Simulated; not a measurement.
Molecular dynamics, with input and output: GaN₂H₆Cl (part 1 of 3)

- system: GaN₂H₆Cl
- method: RKS r2SCAN-D4/def2-SVP

It belongs to a series of runs on one base structure; here: dynamics from the highest image of the converged band. Figures and captions count atoms from 1; the log counts them from 0 in places.

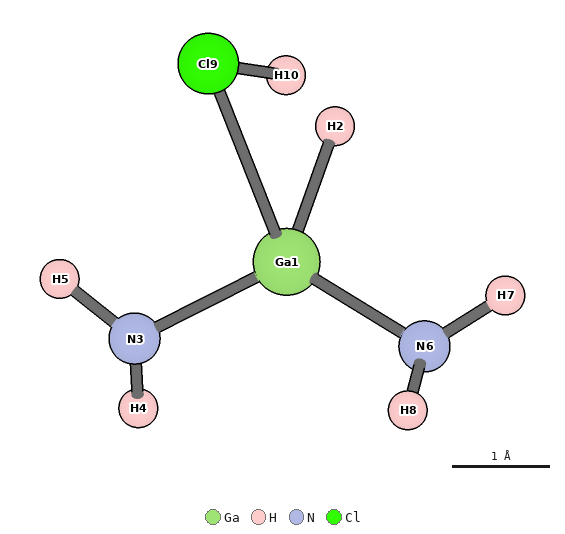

*The structure as given in the input (ball-and-stick view, seen at a tilt; atoms are numbered from 1 in the order of the input). Sticks mark near contacts.*

Bond lengths as drawn: Cl–Ga 2.59 Å, Cl–H 1.52 Å, Ga–H 1.69 Å, Ga–N 1.82 Å and H–N 1.02 Å.

### Input
```yaml
crystal:
  periodic: [false, false, false]
  atoms:
    - { symbol: Ga, position_ang: [0.010203, 0.183525, -0.163343] }
    - { symbol: H, position_ang: [-0.024087, -0.098394, 1.50743] }
    - { symbol: "N", position_ang: [1.586816, 0.206805, -1.080108] }
    - { symbol: H, position_ang: [1.881812, -0.677852, -1.488384] }
    - { symbol: H, position_ang: [2.379948, 0.631943, -0.605727] }
    - { symbol: "N", position_ang: [-1.591205, -0.248777, -0.902097] }
    - { symbol: H, position_ang: [-2.418162, -0.23349, -0.312026] }
    - { symbol: H, position_ang: [-1.811494, 0.159589, -1.807182] }
    - { symbol: Cl, position_ang: [0.121329, 2.448339, 1.088982] }
    - { symbol: H, position_ang: [0.025242, 1.021012, 1.591454] }
basis:
  gaussian: { orbitals: def2-SVP }
hamiltonian:
  xc: r2scan
  dispersion: d4
md:
  timestep: 0.5
  n_steps: 200
  ensemble: nve
  temperature: 100.0
  initial_velocities: maxwell_boltzmann
  seed: 11759
```

Hardware: 4 threads of Arm Neoverse V1, 24 GiB of memory available, shared host.

Run as:
```bash
dft run input.yaml --threads 4 --pin off --max-ram 5120MiB --backend cpu --events-out ev --progress --plain --runs-dir out
```

### The program's output
```
Engine: dft, aarch64-unknown-linux-gnu
Functional definition: r2SCAN
  parameter k0 = 0.174
  parameter k1 = 0.065
  parameter a1 = 4.9479
  exchange = r2scan_x(k0 = k0, k1 = k1, a1 = a1)
  correlation = r2scan_c
1242 factors; their error is unknown
mean field evaluation 1: about -67949.6161 eV, gradient 8.4e1 eV
mean field evaluation 2: about -67888.1334 eV, gradient 1.6e2 eV
mean field evaluation 4: about -67963.3528 eV, gradient 8.0e0 eV
mean field evaluation 8: about -67963.5154 eV, gradient 1.3e-1 eV
mean field evaluation 16: about -67963.4529 eV, gradient 1.4e-3 eV
mean field -67963.45287273 eV, -2497.6108257898 hartree, gradient 3.3e-5 eV, S^2 0.000000; 0 other end points of the search recorded, 0 dependent functions left out
the calculation of the forces begins
reference -67963.45288393 eV, -2497.6108262015 hartree; 34, 34 occupied and 74, 74 virtual orbitals, 1242 factors
md step     0: t =     0.00 fs  T =   100.0 K  F+E_penalty+E_count = -67963.50536389 eV  E_kin = 0.103408 eV  conserved = -67963.40195589 eV  (29 SCF iters)
these checks for a lower state are left out or cut short: starts, cluster_reference, orbital_swaps, neighbouring_geometries, increment
1242 factors; their error is unknown
mean field -67963.45144182 eV, -2497.6107732049 hartree, gradient 2.4e-5 eV, S^2 0.000000; 0 other end points of the search recorded, 0 dependent functions left out
the calculation of the forces begins
reference -67963.45145303 eV, -2497.6107736168 hartree; 34, 34 occupied and 74, 74 virtual orbitals, 1242 factors
md step     1: t =     0.50 fs  T =    98.6 K  F+E_penalty+E_count = -67963.50393699 eV  E_kin = 0.102011 eV  conserved = -67963.40192575 eV  (32 SCF iters)
[... from here on the SCF iterations and repeated set-up lines of each step are left out, up to the last step ...]
md step     2: t =     1.00 fs  T =    95.1 K  F+E_penalty+E_count = -67963.50014202 eV  E_kin = 0.098295 eV  conserved = -67963.40184665 eV  (32 SCF iters)
md step     3: t =     1.50 fs  T =    90.4 K  F+E_penalty+E_count = -67963.49521387 eV  E_kin = 0.093461 eV  conserved = -67963.40175269 eV  (32 SCF iters)
md step     4: t =     2.00 fs  T =    86.0 K  F+E_penalty+E_count = -67963.49062123 eV  E_kin = 0.088939 eV  conserved = -67963.40168256 eV  (32 SCF iters)
md step     5: t =     2.50 fs  T =    83.0 K  F+E_penalty+E_count = -67963.48746177 eV  E_kin = 0.085799 eV  conserved = -67963.40166303 eV  (32 SCF iters)
md step     6: t =     3.00 fs  T =    81.6 K  F+E_penalty+E_count = -67963.48604340 eV  E_kin = 0.084345 eV  conserved = -67963.40169796 eV  (33 SCF iters)
md step     7: t =     3.50 fs  T =    81.3 K  F+E_penalty+E_count = -67963.48582227 eV  E_kin = 0.084055 eV  conserved = -67963.40176764 eV  (33 SCF iters)
md step     8: t =     4.00 fs  T =    81.1 K  F+E_penalty+E_count = -67963.48571164 eV  E_kin = 0.083874 eV  conserved = -67963.40183740 eV  (33 SCF iters)
md step     9: t =     4.50 fs  T =    80.0 K  F+E_penalty+E_count = -67963.48462399 eV  E_kin = 0.082752 eV  conserved = -67963.40187235 eV  (32 SCF iters)
md step    10: t =     5.00 fs  T =    77.5 K  F+E_penalty+E_count = -67963.48201536 eV  E_kin = 0.080163 eV  conserved = -67963.40185250 eV  (33 SCF iters)
md step    11: t =     5.50 fs  T =    73.9 K  F+E_penalty+E_count = -67963.47819705 eV  E_kin = 0.076415 eV  conserved = -67963.40178192 eV  (33 SCF iters)
md step    12: t =     6.00 fs  T =    70.2 K  F+E_penalty+E_count = -67963.47426436 eV  E_kin = 0.072574 eV  conserved = -67963.40168994 eV  (33 SCF iters)
md step    13: t =     6.50 fs  T =    67.7 K  F+E_penalty+E_count = -67963.47163973 eV  E_kin = 0.070021 eV  conserved = -67963.40161907 eV  (33 SCF iters)
md step    14: t =     7.00 fs  T =    67.5 K  F+E_penalty+E_count = -67963.47141536 eV  E_kin = 0.069811 eV  conserved = -67963.40160474 eV  (33 SCF iters)
md step    15: t =     7.50 fs  T =    69.8 K  F+E_penalty+E_count = -67963.47380961 eV  E_kin = 0.072153 eV  conserved = -67963.40165630 eV  (33 SCF iters)
md step    16: t =     8.00 fs  T =    73.8 K  F+E_penalty+E_count = -67963.47802637 eV  E_kin = 0.076275 eV  conserved = -67963.40175125 eV  (32 SCF iters)
md step    17: t =     8.50 fs  T =    78.1 K  F+E_penalty+E_count = -67963.48260392 eV  E_kin = 0.080758 eV  conserved = -67963.40184614 eV  (31 SCF iters)
md step    18: t =     9.00 fs  T =    81.4 K  F+E_penalty+E_count = -67963.48607738 eV  E_kin = 0.084177 eV  conserved = -67963.40190059 eV  (32 SCF iters)
md step    19: t =     9.50 fs  T =    82.9 K  F+E_penalty+E_count = -67963.48761083 eV  E_kin = 0.085716 eV  conserved = -67963.40189510 eV  (32 SCF iters)
md step    20: t =    10.00 fs  T =    82.6 K  F+E_penalty+E_count = -67963.48730464 eV  E_kin = 0.085466 eV  conserved = -67963.40183855 eV  (31 SCF iters)
md step    21: t =    10.50 fs  T =    81.5 K  F+E_penalty+E_count = -67963.48606125 eV  E_kin = 0.084299 eV  conserved = -67963.40176213 eV  (31 SCF iters)
md step    22: t =    11.00 fs  T =    80.7 K  F+E_penalty+E_count = -67963.48510498 eV  E_kin = 0.083402 eV  conserved = -67963.40170336 eV  (31 SCF iters)
md step    23: t =    11.50 fs  T =    80.9 K  F+E_penalty+E_count = -67963.48539744 eV  E_kin = 0.083708 eV  conserved = -67963.40168944 eV  (31 SCF iters)
md step    24: t =    12.00 fs  T =    82.7 K  F+E_penalty+E_count = -67963.48721566 eV  E_kin = 0.085491 eV  conserved = -67963.40172483 eV  (30 SCF iters)
md step    25: t =    12.50 fs  T =    85.4 K  F+E_penalty+E_count = -67963.49007978 eV  E_kin = 0.088291 eV  conserved = -67963.40178924 eV  (30 SCF iters)
md step    26: t =    13.00 fs  T =    88.2 K  F+E_penalty+E_count = -67963.49305818 eV  E_kin = 0.091210 eV  conserved = -67963.40184770 eV  (31 SCF iters)
md step    27: t =    13.50 fs  T =    90.4 K  F+E_penalty+E_count = -67963.49530780 eV  E_kin = 0.093442 eV  conserved = -67963.40186616 eV  (32 SCF iters)
md step    28: t =    14.00 fs  T =    91.7 K  F+E_penalty+E_count = -67963.49660437 eV  E_kin = 0.094778 eV  conserved = -67963.40182638 eV  (32 SCF iters)
md step    29: t =    14.50 fs  T =    92.7 K  F+E_penalty+E_count = -67963.49761430 eV  E_kin = 0.095877 eV  conserved = -67963.40173754 eV  (32 SCF iters)
md step    30: t =    15.00 fs  T =    94.9 K  F+E_penalty+E_count = -67963.49974591 eV  E_kin = 0.098111 eV  conserved = -67963.40163508 eV  (32 SCF iters)
md step    31: t =    15.50 fs  T =    99.6 K  F+E_penalty+E_count = -67963.50459769 eV  E_kin = 0.103031 eV  conserved = -67963.40156699 eV  (31 SCF iters)
md step    32: t =    16.00 fs  T =   108.0 K  F+E_penalty+E_count = -67963.51321916 eV  E_kin = 0.111649 eV  conserved = -67963.40157043 eV  (32 SCF iters)
md step    33: t =    16.50 fs  T =   119.8 K  F+E_penalty+E_count = -67963.52553848 eV  E_kin = 0.123886 eV  conserved = -67963.40165268 eV  (31 SCF iters)
md step    34: t =    17.00 fs  T =   133.9 K  F+E_penalty+E_count = -67963.54026505 eV  E_kin = 0.138482 eV  conserved = -67963.40178300 eV  (32 SCF iters)
md step    35: t =    17.50 fs  T =   148.4 K  F+E_penalty+E_count = -67963.55536157 eV  E_kin = 0.153454 eV  conserved = -67963.40190793 eV  (32 SCF iters)
md step    36: t =    18.00 fs  T =   161.4 K  F+E_penalty+E_count = -67963.56886888 eV  E_kin = 0.166892 eV  conserved = -67963.40197674 eV  (32 SCF iters)
md step    37: t =    18.50 fs  T =   171.9 K  F+E_penalty+E_count = -67963.57969480 eV  E_kin = 0.177731 eV  conserved = -67963.40196384 eV  (31 SCF iters)
md step    38: t =    19.00 fs  T =   180.0 K  F+E_penalty+E_count = -67963.58801747 eV  E_kin = 0.186140 eV  conserved = -67963.40187769 eV  (31 SCF iters)
md step    39: t =    19.50 fs  T =   187.0 K  F+E_penalty+E_count = -67963.59516017 eV  E_kin = 0.193406 eV  conserved = -67963.40175433 eV  (31 SCF iters)
md step    40: t =    20.00 fs  T =   194.8 K  F+E_penalty+E_count = -67963.60303422 eV  E_kin = 0.201394 eV  conserved = -67963.40164013 eV  (32 SCF iters)
md step    41: t =    20.50 fs  T =   204.9 K  F+E_penalty+E_count = -67963.61341103 eV  E_kin = 0.211836 eV  conserved = -67963.40157476 eV  (32 SCF iters)
md step    42: t =    21.00 fs  T =   218.3 K  F+E_penalty+E_count = -67963.62731135 eV  E_kin = 0.225736 eV  conserved = -67963.40157529 eV  (31 SCF iters)
md step    43: t =    21.50 fs  T =   235.1 K  F+E_penalty+E_count = -67963.64472946 eV  E_kin = 0.243094 eV  conserved = -67963.40163549 eV  (31 SCF iters)
md step    44: t =    22.00 fs  T =   254.3 K  F+E_penalty+E_count = -67963.66473385 eV  E_kin = 0.263002 eV  conserved = -67963.40173233 eV  (31 SCF iters)
md step    45: t =    22.50 fs  T =   274.6 K  F+E_penalty+E_count = -67963.68584014 eV  E_kin = 0.284002 eV  conserved = -67963.40183787 eV  (30 SCF iters)
md step    46: t =    23.00 fs  T =   294.5 K  F+E_penalty+E_count = -67963.70646937 eV  E_kin = 0.304540 eV  conserved = -67963.40192902 eV  (31 SCF iters)
md step    47: t =    23.50 fs  T =   312.7 K  F+E_penalty+E_count = -67963.72534071 eV  E_kin = 0.323352 eV  conserved = -67963.40198874 eV  (30 SCF iters)
md step    48: t =    24.00 fs  T =   328.6 K  F+E_penalty+E_count = -67963.74176475 eV  E_kin = 0.339764 eV  conserved = -67963.40200077 eV  (30 SCF iters)
md step    49: t =    24.50 fs  T =   342.3 K  F+E_penalty+E_count = -67963.75589449 eV  E_kin = 0.353947 eV  conserved = -67963.40194746 eV  (31 SCF iters)
md step    50: t =    25.00 fs  T =   355.0 K  F+E_penalty+E_count = -67963.76894829 eV  E_kin = 0.367126 eV  conserved = -67963.40182267 eV  (31 SCF iters)
md step    51: t =    25.50 fs  T =   369.0 K  F+E_penalty+E_count = -67963.78320242 eV  E_kin = 0.381541 eV  conserved = -67963.40166142 eV  (30 SCF iters)
md step    52: t =    26.00 fs  T =   386.6 K  F+E_penalty+E_count = -67963.80134320 eV  E_kin = 0.399788 eV  conserved = -67963.40155532 eV  (31 SCF iters)
md step    53: t =    26.50 fs  T =   409.5 K  F+E_penalty+E_count = -67963.82504536 eV  E_kin = 0.423444 eV  conserved = -67963.40160176 eV  (31 SCF iters)
md step    54: t =    27.00 fs  T =   436.9 K  F+E_penalty+E_count = -67963.85356738 eV  E_kin = 0.451760 eV  conserved = -67963.40180781 eV  (31 SCF iters)
md step    55: t =    27.50 fs  T =   465.8 K  F+E_penalty+E_count = -67963.88371799 eV  E_kin = 0.481660 eV  conserved = -67963.40205771 eV  (32 SCF iters)
md step    56: t =    28.00 fs  T =   492.6 K  F+E_penalty+E_count = -67963.91160552 eV  E_kin = 0.509405 eV  conserved = -67963.40220087 eV  (32 SCF iters)
md step    57: t =    28.50 fs  T =   515.2 K  F+E_penalty+E_count = -67963.93490994 eV  E_kin = 0.532744 eV  conserved = -67963.40216563 eV  (30 SCF iters)
md step    58: t =    29.00 fs  T =   533.8 K  F+E_penalty+E_count = -67963.95401465 eV  E_kin = 0.552021 eV  conserved = -67963.40199318 eV  (31 SCF iters, 3 dispersion substeps)
md step    59: t =    29.50 fs  T =   550.9 K  F+E_penalty+E_count = -67963.97147098 eV  E_kin = 0.569689 eV  conserved = -67963.40178235 eV  (32 SCF iters, 3 dispersion substeps)
md step    60: t =    30.00 fs  T =   569.4 K  F+E_penalty+E_count = -67963.99047864 eV  E_kin = 0.588850 eV  conserved = -67963.40162897 eV  (31 SCF iters, 3 dispersion substeps)
md step    61: t =    30.50 fs  T =   591.6 K  F+E_penalty+E_count = -67964.01337960 eV  E_kin = 0.611791 eV  conserved = -67963.40158866 eV  (31 SCF iters, 3 dispersion substeps)
md step    62: t =    31.00 fs  T =   618.0 K  F+E_penalty+E_count = -67964.04078335 eV  E_kin = 0.639110 eV  conserved = -67963.40167310 eV  (31 SCF iters, 3 dispersion substeps)
md step    63: t =    31.50 fs  T =   647.5 K  F+E_penalty+E_count = -67964.07139202 eV  E_kin = 0.669530 eV  conserved = -67963.40186164 eV  (31 SCF iters, 3 dispersion substeps)
md step    64: t =    32.00 fs  T =   677.2 K  F+E_penalty+E_count = -67964.10234501 eV  E_kin = 0.700245 eV  conserved = -67963.40210034 eV  (30 SCF iters, 3 dispersion substeps)
md step    65: t =    32.50 fs  T =   703.8 K  F+E_penalty+E_count = -67964.13008354 eV  E_kin = 0.727788 eV  conserved = -67963.40229583 eV  (30 SCF iters, 3 dispersion substeps)
md step    66: t =    33.00 fs  T =   724.8 K  F+E_penalty+E_count = -67964.15184689 eV  E_kin = 0.749519 eV  conserved = -67963.40232785 eV  (30 SCF iters, 3 dispersion substeps)
md step    67: t =    33.50 fs  T =   740.2 K  F+E_penalty+E_count = -67964.16751945 eV  E_kin = 0.765405 eV  conserved = -67963.40211466 eV  (30 SCF iters, 3 dispersion substeps)
md step    68: t =    34.00 fs  T =   753.3 K  F+E_penalty+E_count = -67964.18071494 eV  E_kin = 0.778984 eV  conserved = -67963.40173082 eV  (31 SCF iters, 3 dispersion substeps)
md step    69: t =    34.50 fs  T =   769.8 K  F+E_penalty+E_count = -67964.19744702 eV  E_kin = 0.796009 eV  conserved = -67963.40143825 eV  (31 SCF iters, 3 dispersion substeps)
md step    70: t =    35.00 fs  T =   793.6 K  F+E_penalty+E_count = -67964.22212457 eV  E_kin = 0.820624 eV  conserved = -67963.40150089 eV  (31 SCF iters, 3 dispersion substeps)
md step    71: t =    35.50 fs  T =   823.8 K  F+E_penalty+E_count = -67964.25373513 eV  E_kin = 0.851833 eV  conserved = -67963.40190209 eV  (32 SCF iters, 3 dispersion substeps)
md step    72: t =    36.00 fs  T =   854.7 K  F+E_penalty+E_count = -67964.28615411 eV  E_kin = 0.883818 eV  conserved = -67963.40233605 eV  (33 SCF iters, 3 dispersion substeps)
md step    73: t =    36.50 fs  T =   880.1 K  F+E_penalty+E_count = -67964.31264555 eV  E_kin = 0.910140 eV  conserved = -67963.40250534 eV  (33 SCF iters, 3 dispersion substeps)
md step    74: t =    37.00 fs  T =   897.5 K  F+E_penalty+E_count = -67964.33038030 eV  E_kin = 0.928036 eV  conserved = -67963.40234404 eV  (32 SCF iters, 3 dispersion substeps)
md step    75: t =    37.50 fs  T =   908.6 K  F+E_penalty+E_count = -67964.34159677 eV  E_kin = 0.939604 eV  conserved = -67963.40199275 eV  (32 SCF iters, 3 dispersion substeps)
md step    76: t =    38.00 fs  T =   918.6 K  F+E_penalty+E_count = -67964.35158300 eV  E_kin = 0.949931 eV  conserved = -67963.40165152 eV  (31 SCF iters, 3 dispersion substeps)
md step    77: t =    38.50 fs  T =   932.3 K  F+E_penalty+E_count = -67964.36558977 eV  E_kin = 0.964118 eV  conserved = -67963.40147182 eV  (31 SCF iters, 3 dispersion substeps)
md step    78: t =    39.00 fs  T =   952.4 K  F+E_penalty+E_count = -67964.38642015 eV  E_kin = 0.984900 eV  conserved = -67963.40152010 eV  (30 SCF iters, 3 dispersion substeps)
md step    79: t =    39.50 fs  T =   978.2 K  F+E_penalty+E_count = -67964.41334124 eV  E_kin = 1.011557 eV  conserved = -67963.40178374 eV  (31 SCF iters, 3 dispersion substeps)
md step    80: t =    40.00 fs  T =  1005.8 K  F+E_penalty+E_count = -67964.44229522 eV  E_kin = 1.040129 eV  conserved = -67963.40216665 eV  (31 SCF iters, 3 dispersion substeps)
md step    81: t =    40.50 fs  T =  1029.9 K  F+E_penalty+E_count = -67964.46745658 eV  E_kin = 1.064966 eV  conserved = -67963.40249043 eV  (31 SCF iters, 3 dispersion substeps)
md step    82: t =    41.00 fs  T =  1045.9 K  F+E_penalty+E_count = -67964.48407125 eV  E_kin = 1.081526 eV  conserved = -67963.40254493 eV  (31 SCF iters, 3 dispersion substeps)
md step    83: t =    41.50 fs  T =  1053.5 K  F+E_penalty+E_count = -67964.49163193 eV  E_kin = 1.089400 eV  conserved = -67963.40223234 eV  (31 SCF iters, 3 dispersion substeps)
md step    84: t =    42.00 fs  T =  1057.4 K  F+E_penalty+E_count = -67964.49515143 eV  E_kin = 1.093426 eV  conserved = -67963.40172578 eV  (31 SCF iters, 3 dispersion substeps)
md step    85: t =    42.50 fs  T =  1064.7 K  F+E_penalty+E_count = -67964.50238738 eV  E_kin = 1.100974 eV  conserved = -67963.40141336 eV  (31 SCF iters, 3 dispersion substeps)
md step    86: t =    43.00 fs  T =  1079.7 K  F+E_penalty+E_count = -67964.51803618 eV  E_kin = 1.116472 eV  conserved = -67963.40156380 eV  (31 SCF iters, 3 dispersion substeps)
md step    87: t =    43.50 fs  T =  1100.3 K  F+E_penalty+E_count = -67964.53985937 eV  E_kin = 1.137824 eV  conserved = -67963.40203509 eV  (31 SCF iters, 3 dispersion substeps)
md step    88: t =    44.00 fs  T =  1120.1 K  F+E_penalty+E_count = -67964.56071087 eV  E_kin = 1.158266 eV  conserved = -67963.40244471 eV  (31 SCF iters, 3 dispersion substeps)
md step    89: t =    44.50 fs  T =  1133.0 K  F+E_penalty+E_count = -67964.57416060 eV  E_kin = 1.171617 eV  conserved = -67963.40254368 eV  (32 SCF iters, 3 dispersion substeps)
md step    90: t =    45.00 fs  T =  1137.3 K  F+E_penalty+E_count = -67964.57839768 eV  E_kin = 1.176050 eV  conserved = -67963.40234768 eV  (32 SCF iters, 3 dispersion substeps)
```

Time and hardware: the r2SCAN-D4/def2-SVP dynamics run behind this (10 atoms in its input) needed 8.1 min of wall time on 4 threads of Arm Neoverse V1. The machine was shared, so the time is rough. The program was a development build.
